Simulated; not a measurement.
# The 2H-MoSSe monolayer between two gates

Aim: charge, voltage and capacitance of the 2H-MoSSe monolayer in a field-effect set-up.

Calculated with an electronic-structure code; plane-wave DFT, PBE-D3(BJ), built-in PAW, in the first sound run; inputs show where later runs differ.

### 1. The structure

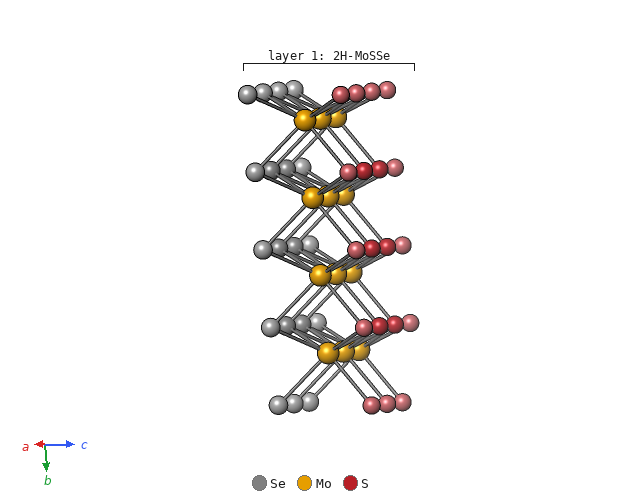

Start, viewed from the side, with the c axis across the page; selenium grey, molybdenum orange, sulfur red. 2×3×1 cells are drawn. Some periodic images of atoms are drawn too.

The cell holds 3 atoms: 1 Se, 1 Mo and 1 S. Cell: a = 3.250 Å, b = 3.250 Å, c = 37.793 Å, α = 90.0°, β = 90.0°, γ = 120.0°. Vacuum lies along c.

### 2. Relaxation

The starting cell is a guess, so the in-plane lattice and the atoms are relaxed first, with the slab cut off from its images along the normal.

The input, input.yaml:

```yaml
crystal:
  lattice:
    - [3.25, 0.0, 0.0]
    - [-1.625, 2.8145825623, 0.0]
    - [0.0, 0.0, 37.7930713787]
  atoms:
    - { symbol: Se, position: [0.3333333333, 0.6666666667, 0.4551098752] }
    - { symbol: Mo, position: [0.0, 0.0, 0.5029605897] }
    - { symbol: S, position: [0.3333333333, 0.6666666667, 0.5448901248] }
  periodic: [true, true, false]
kpoints:
  mp_grid: { grid: [12, 12, 1] }
hamiltonian:
  xc: pbe
  dispersion: d3bj
scf:
  occupations: { method: fermi_dirac, width: 0.05 }
  convergence: { dr2_threshold: 1.0e-09 }
relax:
  f_tol: 0.004
  max_steps: 90
  cell: {}
output:
  write_potential: true
  write_density: true
  volumetric_format: npy
```

The run is started by

```console
$ dft run input.yaml --threads 4 --pin off --max-ram 6144MiB --backend cpu --events-out ev --progress --plain --runs-dir out
```

Numbers of over 12 decimals in the logs are rounded to 6 here.

What it wrote:

```text
Warning: relax.cell: scf.convergence.dr2_threshold = 1e-9 eV is looser than the 1.67247982531e-10 eV advised for a relaxation that steers and ends on the stress (1e-10 eV for each atom of the cell: 3, times the square of relax.cell.stress_2d_tol = 0.05 N/m over 13.4 Å (the atoms' height at the walk's start and 5 Å past either face), 3.733e-2 GPa, over a crystal's default 0.05). What an SCF threshold leaves in a stress goes as its square root, and in the free energy as the threshold itself, and one threshold admits the most on a small cell: [figures from the program's tests cut] Set scf.convergence.dr2_threshold to 1.67247982531e-10 eV or tighter. [rest of the remark cut]
Engine: dft, aarch64-unknown-linux-gnu
Pseudopotentials: kind: paw
Pseudopotential: Se, paw, valence charge 16, recommended cutoff 420 eV (normal), Se.paw
Pseudopotential: Mo, paw, valence charge 14, recommended cutoff 420 eV (normal), Mo.paw
Pseudopotential: S, paw, valence charge 6, recommended cutoff 420 eV (normal), S.paw
Functional definition: PBE
  parameter kappa = 0.804
  parameter beta = 0.066725
  exchange = pbe_x(kappa = kappa, mu = beta*pi^2/3)
  correlation = pbe_c(beta = beta)
Crystal: 3 atoms, lattice volume = 345.708 Å³
Basis set: ecut = 420 eV, 6895 PW (Γ), exchange–correlation on 48×48×512 points (8 copies of the dense FFT grid, shifted against one another)
Bands: 22, of which v1, the nominal top of the filled ones, is band 18 counted from 1 (17 counted from 0)
Symmetry: 6 space group operations
Space group: P3m1 (ITA 156), of the structure as read, at distance tolerance 7.0e-5 Å
k-points: 19 of 144 (time reversal used)
Non-local potential: Se, projectors of the file, l = 0: 2, l = 1: 2, l = 2: 3, l = 3: 1
Non-local potential: Mo, projectors of the file, l = 0: 3, l = 1: 2, l = 2: 2, l = 3: 1
Non-local potential: S, projectors of the file, l = 0: 2, l = 1: 2, l = 2: 2
PAW form: soft (Blöchl's): semilocal exchange-correlation on the pseudo side does not see the compensation charge
PAW one-centre angular grid: Se, 590 points (default); XC on 64 Gauss nodes
PAW one-centre angular grid: Mo, 590 points (default); XC on 64 Gauss nodes
PAW one-centre angular grid: S, 110 points (default); XC on 64 Gauss nodes
Initial density: superposition of atomic densities (neutral atoms: chi_scale 0, normalization atom), corrected by the library's trained network
Initial wavefunctions: pseudopotential atomic-orbital guess
Functional: x = pbe(κ = 0.804, μ = 0.219515), c = pbe(β = 0.066725)
SCF iter   1: F=—  HF=-11330.360256 eV  |F-HF|=—  |Δ(HF+E_count)|=         —  Δρ=3.05e-3  dr2=2.36e-1  ethr=1.77e-3  ⟨swp⟩=14.1  Hψ=3347  notcnv=0
preconditioner: auto → Resta (q_TF=auto, 1.871 Å⁻¹)  ε∞=2.3  [insulator: Δε(μ)=1.397 eV  Ē_g=7.530 eV  σ=0.050 eV  W_gap=1.00  n_scr=22 (ndim 8)  ℏωp=8.5 eV  f_vac=0.806  D(μ)=0.00/eV (n_scr^D=0)  ε∞_Penn≈2.3  vacuum switching on, ρ_ref=4.1e-3 e/Å³]
SCF iter   2: F=—  HF=-11330.433125 eV  |F-HF|=—  |Δ(HF+E_count)|=   7.29e-2  Δρ=5.62e-3  dr2=1.13e0  ethr=6.54e-4  ⟨swp⟩=4.4  Hψ=930  notcnv=0  recentre
SCF iter   3: F=—  HF=-11330.347356 eV  |F-HF|=—  |Δ(HF+E_count)|=   8.58e-2  Δρ=1.37e-3  dr2=4.93e-3  ethr=6.54e-4  ⟨swp⟩=3.3  Hψ=707  notcnv=0
SCF iter   4: F=—  HF=-11330.351659 eV  |F-HF|=—  |Δ(HF+E_count)|=   4.30e-3  Δρ=6.41e-4  dr2=3.97e-3  ethr=1.37e-5  ⟨swp⟩=4.1  Hψ=1193  notcnv=0
SCF iter   5: F=—  HF=-11330.351187 eV  |F-HF|=—  |Δ(HF+E_count)|=   4.72e-4  Δρ=2.27e-4  dr2=5.19e-4  ethr=1.10e-5  ⟨swp⟩=2.7  Hψ=505  notcnv=0
SCF iter   6: F=—  HF=-11330.351114 eV  |F-HF|=—  |Δ(HF+E_count)|=   7.34e-5  Δρ=1.38e-4  dr2=7.86e-5  ethr=1.44e-6  ⟨swp⟩=2.7  Hψ=685  notcnv=0
SCF iter   7: F=—  HF=-11330.351073 eV  |F-HF|=—  |Δ(HF+E_count)|=   4.10e-5  Δρ=2.13e-5  dr2=3.85e-6  ethr=2.18e-7  ⟨swp⟩=2.9  Hψ=866  notcnv=0
SCF iter   8: F=—  HF=-11330.351075 eV  |F-HF|=—  |Δ(HF+E_count)|=   1.75e-6  Δρ=6.27e-6  dr2=1.27e-7  ethr=1.07e-8  ⟨swp⟩=3.7  Hψ=940  notcnv=0
SCF iter   9: F=—  HF=-11330.351073 eV  |F-HF|=—  |Δ(HF+E_count)|=   1.16e-6  Δρ=1.32e-6  dr2=5.35e-9  ethr=3.53e-10  ⟨swp⟩=3.8  Hψ=948  notcnv=0
SCF iter  10: F=-11330.351073 eV  HF=-11330.351073 eV  |F-HF|=3.05e-9  |Δ(HF+E_count)|=   1.68e-8  Δρ=3.52e-7  dr2=3.28e-10  ethr=2.78e-12  ⟨swp⟩=13.8  Hψ=3628  notcnv=0
SCF 1 converged in 10 iterations: F = -11330.351073 eV  dr2 = 3.28e-10
  greatest PAW one-centre occupation: 1.000 electrons in one spin orbital (limit 2), on the Se atom at site 0 (counted from 0), in its partial waves of l = 2
relax step   1: F+E_penalty+E_count = -11330.35107339 eV  Δ(F+E_penalty+E_count) = +0.000e0 eV  max|allowed force component| = 1.534e0 eV/Å  Δτ_max = 0.0000 Å  P = -4.010 N/m  Ω = 345.708 Å³  fix = [c, alpha, beta]  reactions: c +0.000 N/m  (10 SCF iters, accepted)
Crystal: 3 atoms, lattice volume = 343.550 Å³
Basis set: ecut = 420 eV, 6859 PW (Γ), exchange–correlation on 48×48×512 points (8 copies of the dense FFT grid, shifted against one another)
Initial density: handed on by an earlier stage of this run
Initial wavefunctions: those handed on with the density
iter 1 solved again at ethr=4.59e-4 eV; its pass at ethr=3.10e-3 eV (dr2=1.65e-1 eV) is discarded
SCF iter   1: F=—  HF=-11330.327511 eV  |F-HF|=—  |Δ(HF+E_count)|=         —  Δρ=5.82e-3  dr2=1.68e-1  ethr=4.59e-4  ⟨swp⟩=2.2  Hψ=3466  notcnv=0
preconditioner: auto → Resta (q_TF=auto, 1.873 Å⁻¹)  ε∞=2.1  [insulator: Δε(μ)=1.109 eV  Ē_g=8.120 eV  σ=0.050 eV  W_gap=1.00  n_scr=22 (ndim 8)  ℏωp=8.5 eV  f_vac=0.817  D(μ)=0.00/eV (n_scr^D=0)  ε∞_Penn≈2.1  vacuum switching on, ρ_ref=4.8e-3 e/Å³]
SCF iter   2: F=—  HF=-11330.323834 eV  |F-HF|=—  |Δ(HF+E_count)|=   3.68e-3  Δρ=4.40e-3  dr2=1.71e-1  ethr=4.59e-4  ⟨swp⟩=3.7  Hψ=843  notcnv=0
SCF iter   3: F=—  HF=-11330.300061 eV  |F-HF|=—  |Δ(HF+E_count)|=   2.38e-2  Δρ=1.95e-3  dr2=1.14e-2  ethr=4.59e-4  ⟨swp⟩=2.6  Hψ=670  notcnv=0
SCF iter   4: F=—  HF=-11330.301469 eV  |F-HF|=—  |Δ(HF+E_count)|=   1.41e-3  Δρ=9.30e-4  dr2=1.67e-2  ethr=3.16e-5  ⟨swp⟩=3.4  Hψ=1049  notcnv=0
SCF iter   5: F=—  HF=-11330.299871 eV  |F-HF|=—  |Δ(HF+E_count)|=   1.60e-3  Δρ=3.34e-4  dr2=6.09e-4  ethr=3.16e-5  ⟨swp⟩=2.7  Hψ=593  notcnv=0
SCF iter   6: F=—  HF=-11330.299836 eV  |F-HF|=—  |Δ(HF+E_count)|=   3.55e-5  Δρ=1.13e-4  dr2=7.26e-5  ethr=1.69e-6  ⟨swp⟩=3.9  Hψ=971  notcnv=0
SCF iter   7: F=—  HF=-11330.299771 eV  |F-HF|=—  |Δ(HF+E_count)|=   6.51e-5  Δρ=2.58e-5  dr2=4.42e-6  ethr=2.02e-7  ⟨swp⟩=3.5  Hψ=951  notcnv=0
SCF iter   8: F=—  HF=-11330.299771 eV  |F-HF|=—  |Δ(HF+E_count)|=   2.08e-7  Δρ=6.05e-6  dr2=1.69e-7  ethr=1.23e-8  ⟨swp⟩=3.2  Hψ=805  notcnv=0
[...]
SCF iter   2: F=—  HF=-11330.490988 eV  |F-HF|=—  |Δ(HF+E_count)|=   1.15e-3  Δρ=2.71e-3  dr2=8.62e-2  ethr=1.84e-4  ⟨swp⟩=3.5  Hψ=787  notcnv=0
SCF iter   3: F=—  HF=-11330.481450 eV  |F-HF|=—  |Δ(HF+E_count)|=   9.54e-3  Δρ=1.37e-3  dr2=7.93e-3  ethr=1.84e-4  ⟨swp⟩=2.6  Hψ=614  notcnv=0
SCF iter   4: F=—  HF=-11330.482132 eV  |F-HF|=—  |Δ(HF+E_count)|=   6.82e-4  Δρ=8.24e-4  dr2=1.11e-2  ethr=2.20e-5  ⟨swp⟩=2.7  Hψ=886  notcnv=0
SCF iter   5: F=—  HF=-11330.481176 eV  |F-HF|=—  |Δ(HF+E_count)|=   9.56e-4  Δρ=3.03e-4  dr2=3.08e-4  ethr=2.20e-5  ⟨swp⟩=2.1  Hψ=500  notcnv=0
SCF iter   6: F=—  HF=-11330.481160 eV  |F-HF|=—  |Δ(HF+E_count)|=   1.59e-5  Δρ=1.14e-4  dr2=1.58e-4  ethr=8.57e-7  ⟨swp⟩=3.4  Hψ=921  notcnv=0
SCF iter   7: F=—  HF=-11330.481131 eV  |F-HF|=—  |Δ(HF+E_count)|=   2.92e-5  Δρ=3.63e-5  dr2=1.60e-5  ethr=4.39e-7  ⟨swp⟩=2.9  Hψ=914  notcnv=0
SCF iter   8: F=—  HF=-11330.481124 eV  |F-HF|=—  |Δ(HF+E_count)|=   7.10e-6  Δρ=7.14e-6  dr2=3.17e-7  ethr=4.45e-8  ⟨swp⟩=3.1  Hψ=823  notcnv=0
SCF iter   9: F=—  HF=-11330.481122 eV  |F-HF|=—  |Δ(HF+E_count)|=   1.74e-6  Δρ=1.42e-6  dr2=9.78e-9  ethr=8.80e-10  ⟨swp⟩=3.2  Hψ=846  notcnv=0
SCF iter  10: F=—  HF=-11330.481122 eV  |F-HF|=—  |Δ(HF+E_count)|=   3.80e-8  Δρ=5.50e-7  dr2=2.38e-9  ethr=2.72e-11  ⟨swp⟩=3.4  Hψ=932  notcnv=0
SCF iter  11: F=-11330.481122 eV  HF=-11330.481122 eV  |F-HF|=5.97e-10  |Δ(HF+E_count)|=   3.22e-9  Δρ=1.54e-7  dr2=1.77e-10  ethr=2.78e-12  ⟨swp⟩=12.5  Hψ=3288  notcnv=0
SCF 3 converged in 11 iterations: F = -11330.481122 eV  dr2 = 1.77e-10
relax step   3: F+E_penalty+E_count = -11330.48112249 eV  Δ(F+E_penalty+E_count) = -1.300e-1 eV  max|allowed force component| = 2.604e-1 eV/Å  Δτ_max = 0.0697 Å  P = -0.612 N/m  Ω = 339.401 Å³  energy of the carried Pulay correction = +1.194e-4 eV  fix = [c, alpha, beta]  reactions: c +0.000 N/m  (11 SCF iters, accepted)
[...]
relax step   4: F+E_penalty+E_count = -11330.48438383 eV  Δ(F+E_penalty+E_count) = -3.261e-3 eV  max|allowed force component| = 4.632e-2 eV/Å  Δτ_max = 0.0156 Å  P = +0.086 N/m  Ω = 338.693 Å³  energy of the carried Pulay correction = +1.329e-4 eV  fix = [c, alpha, beta]  reactions: c +0.000 N/m  (9 SCF iters, accepted)
[...]
relax step   5: F+E_penalty+E_count = -11330.48446226 eV  Δ(F+E_penalty+E_count) = -7.843e-5 eV  max|allowed force component| = 5.374e-3 eV/Å  Δτ_max = 0.0025 Å  P = -0.012 N/m  Ω = 338.770 Å³  energy of the carried Pulay correction = +1.314e-4 eV  fix = [c, alpha, beta]  reactions: c -0.000 N/m  (7 SCF iters, accepted)
[...]
relax step   6: F+E_penalty+E_count = -11330.48446377 eV  Δ(F+E_penalty+E_count) = -1.508e-6 eV  max|allowed force component| = 1.503e-4 eV/Å  Δτ_max = 0.0003 Å  P = -0.000 N/m  Ω = 338.758 Å³  energy of the carried Pulay correction = +1.317e-4 eV  fix = [c, alpha, beta]  reactions: c -0.000 N/m  (5 SCF iters, accepted)
Initial wavefunctions: pseudopotential atomic-orbital guess (no wavefunctions were taken with the density)
iter 1 solved again at ethr=1.24e-7 eV; its pass at ethr=3.10e-3 eV (dr2=4.45e-5 eV) is discarded
SCF iter   1: F=—  HF=-11330.484323 eV  |F-HF|=—  |Δ(HF+E_count)|=         —  Δρ=1.13e-5  dr2=6.38e-8  ethr=1.24e-7  ⟨swp⟩=6.6  Hψ=5548  notcnv=0
SCF iter   2: F=—  HF=-11330.484319 eV  |F-HF|=—  |Δ(HF+E_count)|=   3.19e-6  Δρ=5.65e-6  dr2=1.57e-8  ethr=1.77e-10  ⟨swp⟩=4.5  Hψ=1161  notcnv=0
SCF iter   3: F=—  HF=-11330.484319 eV  |F-HF|=—  |Δ(HF+E_count)|=   1.44e-8  Δρ=1.18e-6  dr2=1.19e-8  ethr=4.35e-11  ⟨swp⟩=2.8  Hψ=838  notcnv=0
SCF iter   4: F=—  HF=-11330.484319 eV  |F-HF|=—  |Δ(HF+E_count)|=  7.48e-10  Δρ=7.73e-7  dr2=1.31e-8  ethr=3.30e-11  ⟨swp⟩=3.0  Hψ=625  notcnv=0
SCF iter   5: F=—  HF=-11330.484319 eV  |F-HF|=—  |Δ(HF+E_count)|=  7.77e-10  Δρ=3.69e-7  dr2=2.05e-9  ethr=3.30e-11  ⟨swp⟩=1.7  Hψ=503  notcnv=0
SCF iter   6: F=-11330.484319 eV  HF=-11330.484319 eV  |F-HF|=3.46e-10  |Δ(HF+E_count)|=  1.31e-10  Δρ=1.49e-7  dr2=1.61e-10  ethr=2.78e-12  ⟨swp⟩=15.5  Hψ=3493  notcnv=0
SCF 7 converged in 6 iterations: F = -11330.484319 eV  dr2 = 1.61e-10
relax step   7: F+E_penalty+E_count = -11330.48431940 eV  Δ(F+E_penalty+E_count) = +1.444e-4 eV  max|allowed force component| = 1.414e-4 eV/Å  Δτ_max = 0.0000 Å  P = +0.001 N/m  Ω = 338.758 Å³  fix = [c, alpha, beta]  reactions: c +0.000 N/m  stress off target by 1.05e-3 N/m on what of the cell is left free  SCF on the basis re-selected at this cell (its energy is not comparable with the rows above)  (6 SCF iters)
basis re-selected at this cell: Δ(F+E_penalty+E_count) = +1.444e-4 eV, ΔP = +0.001 N/m vs the last step (what re-selecting the basis moved, of the pressure what is left beyond the Pulay correction that the steps carried, after the strain that the cell walked since its last selection, with what the two solves' SCF thresholds leave and, on support functions, any second-order correction that the steps lacked; it is no m [...]
WARN: The output density's exchange-correlation potential varies sharply where the density is thin. Do not read a vacuum level from v_tot or v_xc, or from such a field of the output density. On a cell that repeats whose density bears no net charge and no dipole along the vacuum's axis use v_es (v_loc + v_h of the components); under efield.dipole_correction with no amplitude use v_es + v_field, which holds any externa [...]
SCF converged after 6 iterations
Free energy (F): -11330.484319 eV
Harris-Foulkes:  -11330.484319 eV  (|F-HF|=3.46e-10)
Internal energy: -11330.484319 eV  (E = F + TS)
E sigma→0 (E₀):  -11330.484319 eV
Fermi energy:    -4.794185 eV
--- Per-component energies (eV) ---
  E_band       = -1096.499116
  E_kinetic    = 667.848109
  E_local      = -107551.821600  (includes V_loc(G=0)·N_el)
  E_nonlocal   = -424.494200
  E_hartree    = 53278.787789
  E_xc         = -385.671866
  E_vxc        = -415.801175  (∫ρ·V_xc dr)
  E_paw        = -5712.777399  (= ΣΔE_a)
  E_vpaw       = 70.194215  (= ΣTr[D̂ρ^β])
  E_aug_tail   = -0.000557  (compensation charges beyond the density's cutoff)
  E_ewald      = 48798.645610
  E_disp       = -1.000205  (pairwise vdW)
  E_smearing   = -0.000000  (= −TS)
  E_closure    = 0.000000  (closes the sum)
  Σ components = -11330.484319   (vs F -11330.484319, Δ=0.00e0)
--- Forces (eV/Å), atoms counted from 1 ---
  atom   1  Se     0.00000000    -0.00000000    -0.00007761
  atom   2  Mo    -0.00000000     0.00000000     0.00014068
  atom   3  S      0.00000000    -0.00000000    -0.00006518
  max |Σ_I F_I| component: 2.12e-6 eV/Å
--- 2D stress c σ (N/m, compression-positive) ---
        0.001055      -0.000000      -0.000000
       -0.000000       0.001055      -0.000000
       -0.000000      -0.000000       0.000000
  P = ½ c Tr σ = 0.0011 N/m
--- Band table (eV; the first three rows and the last of 19) ---
  k-point 0: bands = [... 14 lower, -7.6119, -6.7576, -6.7576, -5.7046, -2.7310, -2.7310, -2.3964, -2.3964]
  k-point 1: bands = [... 14 lower, -7.7963, -6.8954, -6.6983, -5.7300, -2.9159, -2.8034, -2.6504, -2.4537]
  k-point 2: bands = [... 14 lower, -7.8204, -7.1261, -6.7661, -5.9130, -3.4737, -2.9970, -2.9031, -2.1591]
  k-point 18: bands = [... 14 lower, -9.0791, -8.5581, -7.7731, -5.6177, -3.9462, -2.8066, -2.2309, -0.8730]
  the weakly bound empty levels are not read free of the cell's end (no_gap_told)
--- Relaxed structure (6 steps of the walk, 5 accepted, 1 SCFs on fresh bases) ---
  F+E_penalty+E_count = -11330.48431940 eV   max|allowed force component| = 1.414e-4 eV/Å   (the final SCF, on the basis selected at the relaxed cell)
  cell:  # Å, volume = 338.7583 Å³
    - [3.217167, 0, 0]
    - [-1.608583, 2.786148, 0]
    - [0, 0, 37.7930713787]
  atoms:
    - { symbol: Se, position: [0.333333, 0.666667, 0.457308] }
    - { symbol: Mo, position: [0, -3.700743415524894e-17, 0.502537] }
    - { symbol: S, position: [0.333333, 0.666667, 0.543116] }
```

Wall time 28 s (4 threads of Arm Neoverse V1, shared host); peak memory 0.68 GiB; 1.7 min of CPU time.

Relaxation path:

| step | energy less that of the first step (eV) | largest force component (eV/Å) | volume (Å³) |
| --- | --- | --- | --- |
| 1 | 0.0000 | 1.5340 | 345.71 |
| 2 | 0.0513 | 2.5502 | 343.55 |
| 3 | -0.1300 | 0.2604 | 339.40 |
| 4 | -0.1333 | 0.0463 | 338.69 |
| 5 | -0.1334 | 0.0054 | 338.77 |
| 6 | -0.1334 | 0.0001 | 338.76 |
| 7* | -0.1332 | 0.0001 | 338.76 |

Relaxation steps marked * repeat the geometry before them on a plane-wave basis chosen anew for their cell, so energy and pressure can jump there. Relaxation step 2 was tried and not accepted.

The run keeps the 6 symmetry operations that it works with, so distortions that break them were not tested.

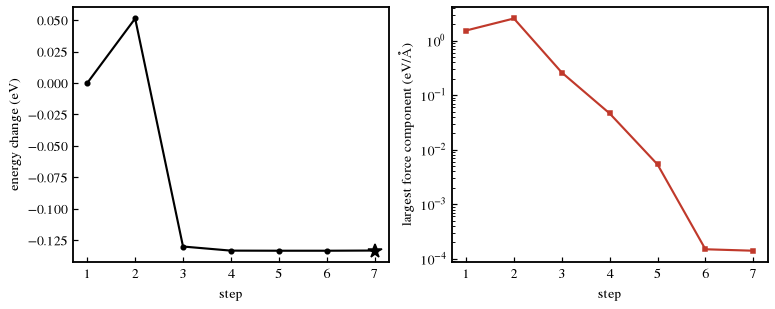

Energy and largest force along the relaxation. Stars mark steps on a basis chosen anew.

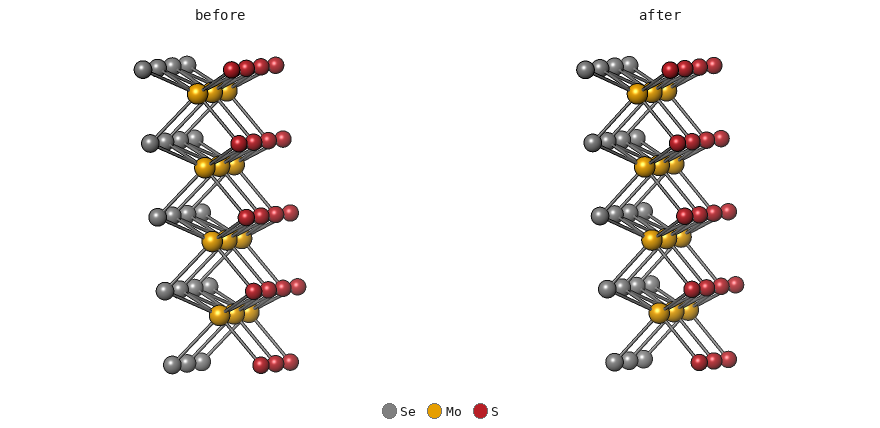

The structure before and after the relaxation, drawn at the same scale.

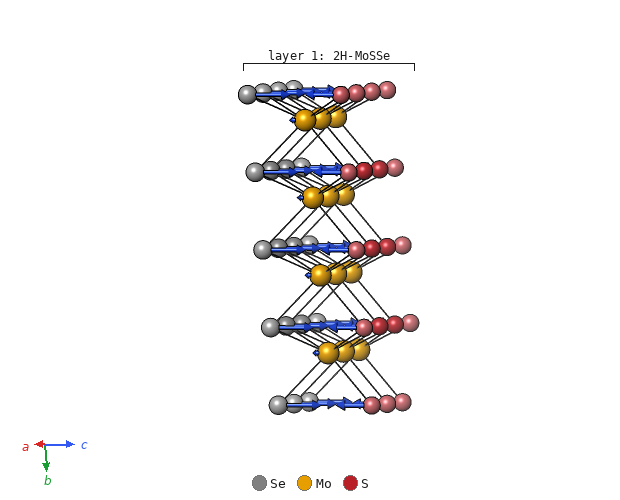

Displacements in the relaxation, exaggerated, measured against the changing cell; the longest in the cell stands for 0.08 Å. 2×3×1 cells are drawn. Some periodic images of atoms are drawn too.

| cell as run | before | after | change |
| --- | --- | --- | --- |
| a (Å) | 3.250 | 3.217 | -1.0 % |
| b (Å) | 3.250 | 3.217 | -1.0 % |

The atoms that moved most (Å, along periodic axes as changes of fractional coordinates times the final cell, across vacuum about the mean position):

| atom | dx | dy | dz | length |
| --- | --- | --- | --- | --- |
| Se1 | 0.000 | 0.000 | 0.083 | 0.083 |
| S3 | 0.000 | 0.000 | -0.067 | 0.067 |
| Mo2 | 0.000 | 0.000 | -0.016 | 0.016 |

Final coordinates:

```
Se Mo S
1.0
     3.21717    0.00000    0.00000
    -1.60858    2.78615    0.00000
     0.00000    0.00000   37.79307
Se Mo S
1 1 1
Direct
  0.33333 0.66667 0.45731
  0.00000 0.00000 0.50254
  0.33333 0.66667 0.54312
```

The lattice constant a goes from 3.250 to 3.217 Å.

(Continued in part 2 of 4.)

[Logs are printed without paths, hosts, clocks, repeated set-up lines and the standing remarks that a program may print on its own settings, such as how far it seeks lower states.]

[Hosts, paths, dates, database ids (printed as entryN), source tags and the programs' standing remarks are cut or masked in the printed files.]

[Maps of the electrostatic potential energy from the program leave out the sawtooth potential of an applied field or a dipole correction, so their vacuum need not be flat; planar profiles and work functions include it.]
